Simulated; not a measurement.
# From PBE to G0W0: SnS (puckered monolayer (GeS type)), part 2 of 2

Aim: the quasiparticle gap of SnS (puckered monolayer (GeS type)), starting from PBE.

PBE, then G0W0 on it, plane waves, PAW. Known limits of the many-body steps: not at the basis limit; coarse mesh for a sheet; no spin-orbit coupling.

So far. Step 3 (Bands along the symmetry lines): The gap is indirect, with the least direct gap 0.13 eV higher.

### 4. The quasiparticle correction

Now the one-shot GW correction: screening in the RPA, then the self-energy of the levels asked for. This step takes PAW set soft_1 files.

This step: G0W0 on PBE, plane waves, PAW; PAW set soft_1.

File input.yaml:

```yaml
crystal:
  lattice:
    - [4.3204508104, 0.0, 0.0]
    - [0.0, 4.0691825587, 0.0]
    - [0.0, 0.0, 28.9]
  atoms:
    - { symbol: Sn, position: [0.0908277347, 0.0, 0.5493974955] }
    - { symbol: S, position: [0.5091722653, 0.5, 0.5394904104] }
    - { symbol: Sn, position: [0.5908277347, 0.5, 0.4506025045] }
    - { symbol: S, position: [0.0091722653, 0.0, 0.4605095896] }
  periodic: [true, true, false]
kpoints:
  mp_grid: { grid: [6, 6, 1] }
hamiltonian:
  xc: pbe
  pseudopotentials: { kind: paw, paw: { folder: soft_1 } }
scf:
  occupations: { method: fixed }
  convergence: { dr2_threshold: 1.0e-10 }
gw:
  n_empty_bands: 1331
  ecut_chi: 110.0
  qp_bands: [v2, c2]
  qp_kpoints: band_edges
  screening: { model: contour_deformation }
```

Run with:

```
> dft run input.yaml --threads 3 --pin off --max-ram 92160MiB --backend cuda --events-out ev --progress --plain --runs-dir out --devices 1 --max-vram 13GiB
```

Numbers of over 12 decimals in the logs are rounded to 6 here.

What it wrote:

```text
GPUs: using 1 of 1 available (devices: 1).
[...]
GPU FFT provider: cuFFT
GPU libraries: cuBLAS 13.8.2, cuFFT 12.4.0, cuSOLVER 12.3.4
Crystal: 4 atoms, lattice volume = 508.082 Å³
Basis set: ecut = 420 eV, 9895 PW (Γ)
Bands: 24, of which v1, the nominal top of the filled ones, is band 20 counted from 1 (19 counted from 0)
Symmetry: 4 space group operations
[...]
k-points: 16 of 36 (time reversal used)
[...]
GPU buffer pool allocated for 180000 grid points (all kernels)
[...]
SCF iter   1: F=—  HF=-13855.232030 eV  |F-HF|=—  |Δ(HF+E_count)|=         —  Δρ=1.66e-2  dr2=3.21e0  ethr=3.10e-3  ⟨swp⟩=8.0  Hψ=2518  notcnv=0  defer=27
[...]
SCF iter  11: F=-13854.356238 eV  HF=-13854.356238 eV  |F-HF|=4.18e-11  |Δ(HF+E_count)|=  9.09e-12  Δρ=4.99e-8  dr2=1.21e-11  ethr=1.00e-12  ⟨swp⟩=12.8  Hψ=2014  notcnv=0
SCF 1 converged in 11 iterations: F = -13854.356238 eV  dr2 = 1.21e-11
[...]
NSCF: frozen V_eff on 16 k-points, pencils in batches of 32, up to order 96
the band table was solved once the SCF had ended and its energy, with any forces and stress, was formed, with the checks that follow a solve (2597 applications of the Hamiltonian). They found nothing against the state; the energy, forces and stress were not computed again (output.eigenvalues in the input reference)
[...]
G₀W₀ screening: q 1/16
[... further progress lines ...]
SCF converged after 11 iterations
Free energy (F): -13854.356238 eV
[...]
Internal energy: -13854.356238 eV  (E = F + TS)
E sigma→0 (E₀):  -13854.356238 eV
Fermi energy:    -4.764538 eV
[...]
--- Band table (eV; the first three rows and the last of 16) ---
  k-point 0: bands = [... 16 lower, -7.5984, -6.3413, -6.3228, -4.8022, -2.9242, -1.2383 (-1.2382°), -0.8406, -0.5452]
  k-point 1: bands = [... 16 lower, -7.3658, -6.3222, -5.8135, -4.9501, -2.7042, -1.5022 (-1.5022°), -0.9233, -0.8580]
  k-point 2: bands = [... 16 lower, -6.8549, -6.2533, -5.3144, -5.0770, -2.9157, -2.0620, -1.7566, -1.5889]
  k-point 15: bands = [... 16 lower, -7.8351, -7.8351, -6.0971, -6.0971, -1.0132, -1.0132, -0.1392, -0.1392]
  ° read free of the cell's end (the report's vacuum.weakly_bound_levels)
--- G₀W₀: contour deformation, 6 samples at zero and on the imaginary axis and 1 off it, 36 q-points, 1331 empty bands' worth ---
  eigenvalues of the whole cell's RPA ε∞ on this k-mesh (on a slab, of 1 + 4πα/V) = 1.1758, 3.1207, 3.1481; static W/v taken at q = 0 is 0.530137
  bands read: the sum over 1351 bands ends inside a degenerate multiplet in 7 slots, whose members it reads at an even weight; the widest, k=3: bands 1351 to 1352 (counted from 1) at 1/2 each
  gw.qp_kpoints: band_edges: 12 of 16 stored k-points solved, in 1 pass; an edge of the gap read off the rows below is read off those points alone
    valence top: of the k-points left out ik 10 came nearest to being solved in a further pass, in band 20 (counted from 1, as in the quasiparticle table): it holds the edge there only if its correction is more favourable than any solved in that band by at least 0.676 eV; those differ by 0.110 eV
    conduction bottom: of the k-points left out ik 10 came nearest to being solved in a further pass, in band 21 (counted from 1, as in the quasiparticle table): it holds the edge there only if its correction is more favourable than any solved in that band by at least 0.619 eV; those differ by 0.064 eV
    ik  band        ε_KS         Σx   Σc(E_QP)       V_xc       Z   E_QP_lin       E_QP  E_QP is
     0    19     -6.3228   -16.7337     2.1721   -13.8715  0.6909    -7.0346    -7.0128  root
     0    20     -4.8022   -17.1561     1.3489   -15.1090  0.7176    -5.5161    -5.5004  root
     0    21     -2.9242    -5.3916    -3.0327    -8.7079  0.7683    -2.6383    -2.6405  root
     0    22     -1.2383    -6.1986    -3.8514   -10.3498  0.7466    -0.9361    -0.9385  root
     1    19     -5.8135   -16.5174     1.5294   -14.3081  0.7105    -6.5111    -6.4935  root
     1    20     -4.9501   -16.7882     1.3361   -14.7345  0.7180    -5.6849    -5.6678  root
     1    21     -2.7042    -5.5363    -3.1151    -8.9557  0.7653    -2.3972    -2.3998  root
     1    22     -1.5022    -7.8500    -3.7529   -11.9870  0.7328    -1.1113    -1.1181  root
     2    19     -5.3144   -15.5720     1.1559   -13.6704  0.7201    -6.0799    -6.0601  root
     2    20     -5.0770   -16.2088     0.9693   -14.5606  0.7267    -5.7697    -5.7560  root
     2    21     -2.9157    -7.6436    -3.2820   -11.2381  0.7560    -2.6008    -2.6032  root
     2    22     -2.0620    -5.9714    -3.3234    -9.6429  0.7552    -1.7101    -1.7140  root
     3    19     -5.1688   -14.9550     0.7267   -13.5194  0.7308    -5.8930    -5.8778  root
     3    20     -5.1688   -14.9550     0.7267   -13.5194  0.7308    -5.8930    -5.8778  root
     3    21     -2.8586    -8.5238    -3.1226   -11.9484  0.7513    -2.5545    -2.5567  root
     3    22     -2.8586    -8.5238    -3.1226   -11.9484  0.7513    -2.5545    -2.5567  root
     4    19     -5.7046   -16.7041     1.5620   -14.4843  0.7079    -6.3798    -6.3623  root
     4    20     -5.0103   -16.6682     1.3311   -14.6184  0.7178    -5.7465    -5.7290  root
     4    21     -2.6865    -5.6374    -3.0964    -9.0390  0.7648    -2.3787    -2.3814  root
     4    22     -1.5862    -7.8005    -3.6761   -11.8346  0.7365    -1.2227    -1.2283  root
     5    19     -5.3307   -16.9428     1.3694   -14.9060  0.7172    -6.0123    -5.9982  root
     5    20     -5.0209   -16.3395     1.2216   -14.3939  0.7201    -5.7624    -5.7448  root
     5    21     -2.4713    -5.8223    -3.1812    -9.3264  0.7615    -2.1454    -2.1485  root
     5    22     -2.0757    -7.9464    -3.5895   -11.9206  0.7476    -1.6867    -1.6910  root
     6    19     -5.6973   -15.5956     1.1900   -13.6879  0.7184    -6.4344    -6.4149  root
     6    20     -5.0704   -15.9552     1.0703   -14.1648  0.7238    -5.8071    -5.7905  root
     6    21     -2.5769    -7.4890    -3.3444   -11.1779  0.7548    -2.2293    -2.2325  root
     6    22     -2.1267    -8.4397    -3.4364   -12.2382  0.7416    -1.7607    -1.7647  root
     7    19     -5.4983   -15.6476     1.1614   -13.7599  0.7204    -6.2431    -6.2246  root
     7    20     -5.4983   -15.6476     1.1614   -13.7599  0.7204    -6.2431    -6.2246  root
     7    21     -2.5537    -7.7745    -3.3245   -11.4329  0.7509    -2.2169    -2.2199  root
     7    22     -2.5537    -7.7745    -3.3245   -11.4329  0.7509    -2.2169    -2.2199  root
     8    19     -5.3692   -15.3722     1.0725   -13.5694  0.7205    -6.1191    -6.0995  root
     8    20     -4.7645   -16.6535     0.9055   -15.1310  0.7258    -5.3919    -5.3814  root
     8    21     -2.8381    -7.7743    -3.2691   -11.3450  0.7571    -2.5341    -2.5364  root
     8    22     -2.0588    -6.2187    -3.2891    -9.8566  0.7542    -1.7061    -1.7099  root
     9    19     -5.4125   -15.8785     1.1483   -14.0456  0.7198    -6.1131    -6.0972  root
     9    20     -5.0141   -15.9969     1.0197   -14.2783  0.7247    -5.7282    -5.7129  root
     9    21     -2.4482    -7.4738    -3.3599   -11.1791  0.7544    -2.0995    -2.1028  root
     9    22     -1.9337    -8.6768    -3.5125   -12.5734  0.7408    -1.5450    -1.5496  root
    12    19     -4.9471   -15.0924     0.5965   -13.8509  0.7320    -5.6040    -5.5921  root
    12    20     -4.9471   -15.0924     0.5965   -13.8509  0.7320    -5.6040    -5.5921  root
    12    21     -2.6969    -8.9738    -3.0834   -12.3630  0.7497    -2.3889    -2.3912  root
    12    22     -2.6969    -8.9738    -3.0834   -12.3630  0.7497    -2.3889    -2.3912  root
    13    19     -5.2516   -15.8520     1.0764   -14.0890  0.7222    -5.9535    -5.9383  root
    13    20     -5.2516   -15.8520     1.0764   -14.0890  0.7222    -5.9535    -5.9383  root
    13    21     -2.3354    -7.8033    -3.3792   -11.5301  0.7507    -1.9845    -1.9879  root
    13    22     -2.3354    -7.8033    -3.3792   -11.5301  0.7507    -1.9845    -1.9879  root
```

Wall time 2.6 min (1 × NVIDIA H100 80GB HBM3 (shared by 6 runs) with 3 threads of AMD EPYC 7R13 (Zen 3), shared host); peak memory 8.4 GiB.

Numbers from this step:

| Property | Result |
| --- | --- |
| bands summed | 1351 |
| plane waves in the screening matrix | 1329 |
| q-points in the mesh | 36 |
| G0W0 gap on the mesh | 2.741 eV |
| k of the valence top | 0.3333, 0, 0 |
| k of the conduction bottom | 0, 0, 0 |
| starting gap on the mesh | 1.840 eV |
| Z at the valence top | 0.7258 |
| Z at the conduction bottom | 0.7683 |
| least direct G0W0 gap on the computed points | 2.845 eV |

The gap on the mesh goes from 1.84 eV to 2.74 eV, a correction of +0.90 eV. Between the two edge states, bare exchange in place of the xc potential would open the gap by 4.84 eV, and correlation takes back 3.94 eV. The start differs from the 1.49 eV found before because this mesh misses an edge.

Limits: finite bands, cutoff and mesh; coarse mesh for a sheet; no spin-orbit coupling. v1 is the top filled band, c1 the lowest empty one. Levels before and after the correction, in eV, zero at the valence-band top of each column:

```
           conduction bottom  valence top
Kohn-Sham               1.84         0.00
     G0W0               2.74         0.00
```

```
                    level  occupation  energy (eV)
Kohn-Sham            Γ v2           2       -1.558
Kohn-Sham            Γ v1           2       -0.038
Kohn-Sham            Γ c1           0        1.840
Kohn-Sham            Γ c2           0        3.526
Kohn-Sham  (0.333 0 0) v2           2       -0.605
Kohn-Sham  (0.333 0 0) v1           2        0.000
Kohn-Sham  (0.333 0 0) c1           0        1.926
Kohn-Sham  (0.333 0 0) c2           0        2.706
     G0W0            Γ v2           2       -1.631
     G0W0            Γ v1           2       -0.119
     G0W0            Γ c1           0        2.741
     G0W0            Γ c2           0        4.443
     G0W0  (0.333 0 0) v2           2       -0.718
     G0W0  (0.333 0 0) v1           2        0.000
     G0W0  (0.333 0 0) c1           0        2.845
     G0W0  (0.333 0 0) c2           0        3.671
```

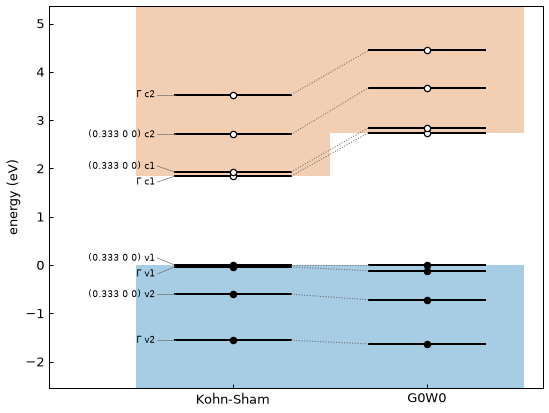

Levels before and after the correction. Shaded: valence and conduction bands. Filled marks are occupied levels, open marks empty ones.

The parts of the quasiparticle energy at the two band edges (eV; QP = start + Σx + Σc − Vxc):

```
 run               edge  start      Σx     Σc     Vxc     Z     QP
G0W0        valence top  -4.76  -16.65   0.91  -15.13  0.73  -5.38
G0W0  conduction bottom  -2.92   -5.39  -3.03   -8.71  0.77  -2.64
```

### 5. Spin-orbit coupling

Spin-orbit coupling can split or shift the edges; a non-collinear run measures by how much.

This step: DFT, PBE with spin-orbit coupling, plane waves, PAW; PAW set soft_1.

File input.yaml:

```yaml
crystal:
  lattice:
    - [4.3204508104, 0.0, 0.0]
    - [0.0, 4.0691825587, 0.0]
    - [0.0, 0.0, 28.9]
  atoms:
    - { symbol: Sn, position: [0.0908277347, 0.0, 0.5493974955] }
    - { symbol: S, position: [0.5091722653, 0.5, 0.5394904104] }
    - { symbol: Sn, position: [0.5908277347, 0.5, 0.4506025045] }
    - { symbol: S, position: [0.0091722653, 0.0, 0.4605095896] }
  periodic: [true, true, false]
kpoints:
  mp_grid: { grid: [6, 6, 1] }
  band_path:
    path: [[0, 0, 0], [0.5, 0, 0], [0.5, 0.5, 0], [0, 0.5, 0], [0, 0, 0]]
    npoints: 10
hamiltonian:
  xc: pbe
  pseudopotentials: { kind: paw_fr, paw: { folder: soft_1 } }
scf:
  occupations: { method: fixed }
  n_extra_bands: 10
magnetization:
  noncollinear: true
  spin_orbit: true
output:
  eigenvalues: true
  forces: true
  stress: true
```

What it wrote:

```text
[...]
GPUs: using 1 of 1 available (devices: 1).
[...]
non-collinear run that drives no moment, with spin-orbit: no starting moment large enough to seed its density (crystal.atoms[].spin), no starting occupations that ask for one, no magnetisation constraint and no magnetic field, so the semilocal B_xc is pinned to zero
[...]
GPU FFT provider: cuFFT
GPU libraries: cuBLAS 13.8.2, cuFFT 12.4.0, cuSOLVER 12.3.4
Crystal: 4 atoms, lattice volume = 508.082 Å³
Basis set: ecut = 420 eV, 9895 PW (Γ), exchange–correlation on 60×60×400 points (8 copies of the dense FFT grid, shifted against one another)
Bands: 50, of which v1, the nominal top of the filled ones, is band 40 counted from 1 (39 counted from 0)
Symmetry: 4 space group operations + 4 with time reversal
[...]
k-points: 16 of 36 (time reversal used)
Projection manifold: j_resolved (fully-relativistic pseudo-atomic orbitals)
[...]
GPU buffer pool allocated for 180000 grid points (all kernels)
[...]
SCF iter   1: F=—  HF=-13859.490478 eV  |F-HF|=—  |Δ(HF+E_count)|=         —  Δρ=1.66e-2  dr2=3.18e0  dr2_m=0.00e0 (ungated)  ethr=3.10e-3  |M|=0.00e0 ∫|m|=0.00e0 μB  |m|>n=0.0e0 m-floor=0.0e0 τ_xc=0.0e0  β_m=0.30  ⟨swp⟩=8.4  Hψ=4049  notcnv=0  defer=88
[...]
spin=Noncollinear: Resta preconditioning applied to the charge; magnetization (m_x, m_y, m_z) channels mix plain (no charge-response kernel on spin).
[...]
SCF converged after 9 iterations
Magnetization: |M| = 0.0000 μB,  M = (+0.0000, +0.0000, +0.0000) μB
Absolute magnetization: 0.0000 μB (∫|m|)
  site 0: m = (+0.0000, +0.0000, +0.0000) μB, |m| = 0.0000 μB  (R = 1.07 Å)
  site 1: m = (+0.0000, +0.0000, +0.0000) μB, |m| = 0.0000 μB  (R = 1.07 Å)
  site 2: m = (+0.0000, +0.0000, +0.0000) μB, |m| = 0.0000 μB  (R = 1.07 Å)
  site 3: m = (+0.0000, +0.0000, +0.0000) μB, |m| = 0.0000 μB  (R = 1.07 Å)
Free energy (F): -13858.628981 eV
[...]
Internal energy: -13858.628981 eV  (E = F + TS)
E sigma→0 (E₀):  -13858.628981 eV
Fermi energy:    -4.768494 eV
[...]
--- Forces (eV/Å), atoms counted from 1 ---
  atom   1  Sn     0.00637448     0.00000000    -0.00874707
  atom   2  S     -0.00637629     0.00000000    -0.00596094
  atom   3  Sn     0.00637448     0.00000000     0.00874707
  atom   4  S     -0.00637629     0.00000000     0.00596094
  max |Σ_I F_I| component: 3.63e-6 eV/Å
--- 2D stress c σ (N/m, compression-positive) ---
       -0.020028      -0.000000       0.000000
       -0.000000       0.013185       0.000000
        0.000000       0.000000       0.000000
  P = ½ c Tr σ = -0.0034 N/m
--- Band table (eV; the first three rows and the last of 16) ---
  k-point 0: bands = [... 36 lower, -6.2910, -6.2910, -4.8088, -4.8088, -2.9470, -2.9470, -1.2538 (-1.2538°), -1.2538 (-1.2538°), ... 6 higher]
  k-point 1: bands = [... 36 lower, -5.8781, -5.7750, -4.9594, -4.9516, -2.7389, -2.7323, -1.6126 (-1.6126°), -1.4417 (-1.4417°), ... 6 higher]
  k-point 2: bands = [... 36 lower, -5.3323, -5.3321, -5.0928, -5.0606, -2.9961, -2.9180, -2.1223, -2.0708, ... 6 higher]
  k-point 15: bands = [... 36 lower, -6.1244, -6.1244, -6.0825, -6.0825, -1.0966, -1.0966, -0.9983, -0.9983, ... 6 higher]
  ° read free of the cell's end (the report's vacuum.weakly_bound_levels)
```

It took 11 s on 1 × NVIDIA H100 80GB HBM3 (shared by 6 runs) with 3 threads; peak memory 1.7 GiB; 15 s of CPU time.

This step gave:

```
filled bands                    : 40
gap                             : 1.414 eV
valence top at                  : k = (0.400, 0.000, 0.000)
conduction bottom at            : k = (0.000, 0.400, 0.000)
least direct gap                : 1.582 eV
cell height                     : 28.90 Å
thickness between outer atoms   : 2.855 Å
ionisation potential (top face) : 4.647 eV
electron affinity (top face)    : 3.233 eV
```

The gap stands −0.08 eV against PBE.

With spin-orbit coupling the PBE gap goes from 1.489 eV to 1.414 eV, a change of −0.075 eV, read at the same corners and edge points and on the mesh. Added to the G0W0 gap, 2.741 eV, it gives 2.665 eV.

### 6. What came out

```yaml
pbe_gap: 1.49 eV, indirect
g0w0_gap_on_the_mesh: 2.74 eV, from k = (0.333, 0.000, 0.000) to k = Γ
with_the_spin_orbit_change: 2.67 eV
gw_settings: 6×6×1 mesh, 1331 empty bands, screening to 110 eV, PAW set soft_1 files
known_limits: not at the basis limit; coarse mesh for a sheet
```

In words: The starting gap on the GW mesh lies 0.35 eV above that of the first step, which used other files or more points, so the gap over the zone is lower by roughly that much. The correction moves the gap on the mesh from 1.84 eV to 2.74 eV (+0.90 eV): the valence edge shifts by −0.62 eV and the conduction edge by +0.28 eV on the run's own scale; in a sheet such absolute shifts are far from their band limit. Z is 0.73 and 0.77 at the edges, as usual for well-defined quasiparticles. The GW step took 2.6 min, about 29 times the 5.4 s of the PBE step. The run is at finite bands, cutoff and mesh; with a second rung (638 bands and 66 eV gave 2.61 eV, 1351 bands and 110 eV 2.74 eV), a line in one over the bands estimates the limit at 2.86 eV on this mesh. The mesh in the plane is coarse for a sheet; gap and any exciton binding can still move on denser ones.

[Paths, hosts, dates, memory and timing lines, banners, echoed tables and standing remarks are left out of the program output.]

[Logs are printed without paths, hosts, clocks, repeated set-up lines and the standing remarks that a program may print on its own settings, such as how far it seeks lower states.]

[Runs of the session that timed out or met a known fault of the program may be left out.]

[Cells called generated may have been cut or substituted from an entry of the Crystallography Open Database or the Materials Project.]

[Hosts, paths, dates, database ids (printed as entryN), source tags and the programs' standing remarks are cut or masked in the printed files.]
